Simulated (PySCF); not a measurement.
Consider C₂H₄AsGe (SMILES [C]#[C][GeH2][AsH2]) (doublet).

Input

```
{"job": {"kind": "epr", "basis": "pcH-1"}, "charge": 0, "multiplicity": 2}
C     -1.567759     2.270902     0.373206
C     -1.102645     1.176078     0.215772
Ge    -0.551001    -0.648437    -0.028057
As     1.834470    -0.768178    -0.239254
H     -1.325486    -1.167583    -1.232492
H     -1.127061    -1.425188     1.148518
H      1.837367     0.400811    -1.179321
H      2.011172     0.171007     0.917063
```

Run with:

```sh
OMP_NUM_THREADS=1 python probes_run.py task.json out
```

Geometry: GFN2-xTB.

Level of theory: PySCF 2.14.0, density-fitted response routines, UKS B3LYP, def2-TZVP-core on As Ge, pcH-1 on C H, non-relativistic, mean-field spin-orbit, GIAO.

Q: What can the converged electron density, electron localisation function and spin density tell about the bonding?

A: C–C (1.20 Å): the density is about 2.7 e/Å³ at the midpoint; the ELF peaks at about 0.85 between the atoms (a short, multiple covalent bond).
C–Ge (1.92 Å): the density is about 0.85 e/Å³ at the midpoint; the ELF peaks at about 0.95 in the valence shell of C, 0.7 Å from its nucleus, and is about 0.60 at the midpoint.
Ge–As (2.40 Å): ρ is about 0.62 e/Å³ halfway; the ELF peaks at about 0.85 between the atoms (a covalent bond).
The unpaired spin (1 electron) lies mostly on C1 (about 1.0), in electrons by Hirshfeld's partition.

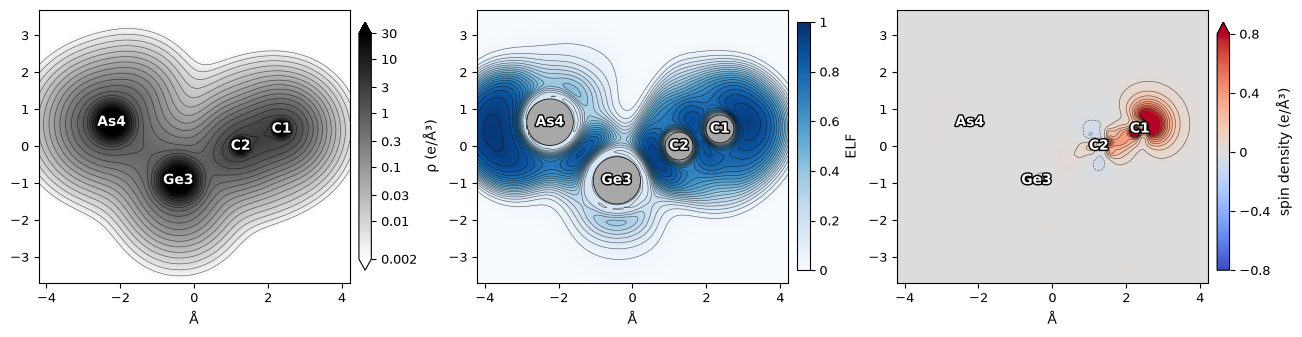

Computed electron density, electron localisation function and spin density on the plane of atoms C2, Ge3 and As4, in this order. Grey discs cover the atomic cores in the ELF map. 

The PySCF run behind this (8 atoms in its input) took 5.4 min (wall time) on one thread of Arm Neoverse N1, with a peak memory of 1.3 GiB. The host was shared with other jobs.
